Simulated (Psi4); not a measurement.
# C2S2 (SMILES [C-]#[S+].[C-]#[S+]), run twice

Wanted: the interaction energy of C2S2, SAPT0/aug-cc-pVTZ (density fitting, density fitting for correlation, fragments set).

The calculation is run with Psi4 1.11.

3 further runs of the same task are left out: 3 set aside as unsound or not needed. Runs told in other sessions of the task aren't counted.

## Step 1: Starting point

The species is C2S2 (4 atoms), meant as a singlet with charge 0. As SMILES, `[C-]#[S+].[C-]#[S+]`. The coordinates come from a GFN2-xTB relaxation.

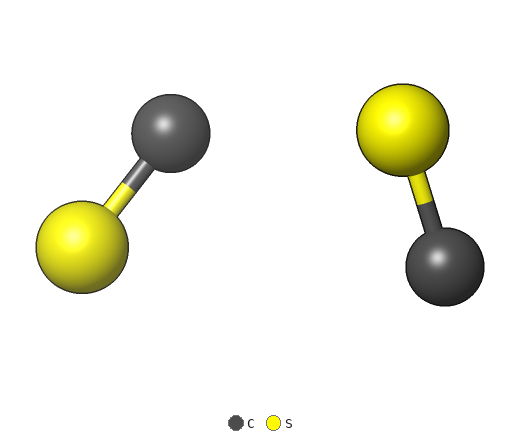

Viewed from a chosen angle; carbon dark grey, sulfur yellow.

## Step 2: First attempt

The input, input.dat:

```
memory 1.6 GB

molecule {
  0 1
  C     -1.296670    -0.162250     0.484130
  S     -0.879770    -0.365450     1.934460
  --
  0 1
  C      1.710640    -0.120430    -0.998010
  S      0.465790     0.648120    -1.420590
  symmetry td
  no_reorient
  no_com
}

set basis aug-cc-pVTZ
set scf_type df
set freeze_core true

E, wfn = energy("sapt0", return_wfn=True)
```

On the command line:

```
$ psi4 -n 1 input.dat output.dat
```

output.dat:

```text
Psi4 1.11 release

RuntimeError:
Fatal Error: PointGroup: Unknown point group name provided.

Printing out the relevant lines from the Psithon --> Python processed input file:
    from psi4.driver.wrapper_database import database, db, DB_RGT, DB_RXN
    from psi4.driver.wrapper_autofrag import auto_fragments
    psi4_io = core.IOManager.shared_object()
    core.set_memory_bytes(1600000000)

--> geometry("""
      0 1
      C     -1.296670    -0.162250     0.484130
      S     -0.879770    -0.365450     1.934460
      --
      0 1

!----------------------------------------------------------------------------------!
!                                                                                  !
! Fatal Error: PointGroup: Unknown point group name provided.                      !
!                                                                                  !
!----------------------------------------------------------------------------------!

    Psi4 run time: 0:00:00.00
```

Run time: 1.1 s. Hardware: 1 thread of AMD EPYC 7B13 (Zen 3), shared host; peak memory 0.13 GiB.

## Step 3: What went wrong

The program stopped with an error.

The telling line is `Fatal Error: PointGroup: Unknown point group name provided.`. What is wrong: the input holds a word that the program doesn't know. To mend it: symmetry c1 in place of td.

## Step 4: The mended input

The input, c2s2.inp:

```
memory 1600 MB

molecule dimer {
  0 1
  C     -1.296670    -0.162250     0.484130
  S     -0.879770    -0.365450     1.934460
  --
  0 1
  C      1.710640    -0.120430    -0.998010
  S      0.465790     0.648120    -1.420590
  symmetry c1
  no_reorient
  no_com
}

set basis aug-cc-pVTZ
set scf_type df
set freeze_core true

energy_value, wavefunction = energy('sapt0', return_wfn=True)
```

On the command line:

```
$ psi4 -i c2s2.inp -o c2s2.out -n 1
```

c2s2.out:

```text
[...]
  Running in c1 symmetry.
[...]
  Nuclear repulsion =  140.133856202295618
[...]
  Multiplicity = 1
[...]
  Nalpha       = 22
  Nbeta        = 22
[...]
    Number of basis functions: 192
[...]
   @DF-RHF iter   1:  -870.64578707051066   -1.14405e+00   1.24777e-03 ADIIS/DIIS
[...]
   @DF-RHF iter  10:  -435.35407390795552   -1.27329e-11   1.55484e-09 DIIS
[...]
    Orbital Energies [Eh]
    ---------------------
    Doubly Occupied:
       1A    -92.001307     2A    -11.352652     3A     -9.008652
       4A     -6.688778     5A     -6.687613     6A     -6.687591
       7A     -1.106330     8A     -0.691628     9A     -0.469961
      10A     -0.465910    11A     -0.465859
[...]
  @DF-RHF Final Energy:  -435.35407390795552
   => Energetics <=
    Nuclear Repulsion Energy =             33.3604478555314756
    One-Electron Energy =                -666.1764830555167691
    Two-Electron Energy =                 197.4619612920297698
    Total Energy =                       -435.3540739079555806
[...]
 Multipole Moments:
 ------------------------------------------------------------------------------------
     Multipole            Electronic (a.u.)      Nuclear  (a.u.)        Total (a.u.)
 ------------------------------------------------------------------------------------
 L = 1.  Multiply by 2.5417464519 to convert [e a0] to [Debye]
 Dipole X            :        -34.0132435           33.4792951           -0.5339484
 Dipole Y            :        -17.9008259           18.2308304            0.3300046
 Dipole Z            :         54.0864021          -54.2682100           -0.1818079
 Magnitude           :                                                    0.6534967
[...]
    Electrostatics                -15.00677999 [mEh]      -9.41689662 [kcal/mol]     -39.40029544 [kJ/mol]
[...]
    Exchange                       37.01240706 [mEh]      23.22563608 [kcal/mol]      97.17606135 [kJ/mol]
[...]
    Induction                      -6.96916136 [mEh]      -4.37321478 [kcal/mol]     -18.29753063 [kJ/mol]
[...]
    Dispersion                    -11.89076376 [mEh]      -7.46156691 [kcal/mol]     -31.21919595 [kJ/mol]
[...]
  Total HF                         15.03646571 [mEh]       9.43552468 [kcal/mol]      39.47823528 [kJ/mol]
  Total SAPT0                       3.14570195 [mEh]       1.97395778 [kcal/mol]       8.25903933 [kJ/mol]
[...]
Warning! sapt0 does not have an associated derived wavefunction. The returned wavefunction is the dimer SCF wavefunction.
[...]
```

Wall time 20 s (1 thread of AMD EPYC 7B13 (Zen 3), shared host); peak memory 0.49 GiB.

## Step 5: Summary of results

At SAPT0/aug-cc-pVTZ (density fitting, density fitting for correlation, fragments set):

| quantity | value |
| --- | --- |
| interaction energy | 8.26 kJ/mol |
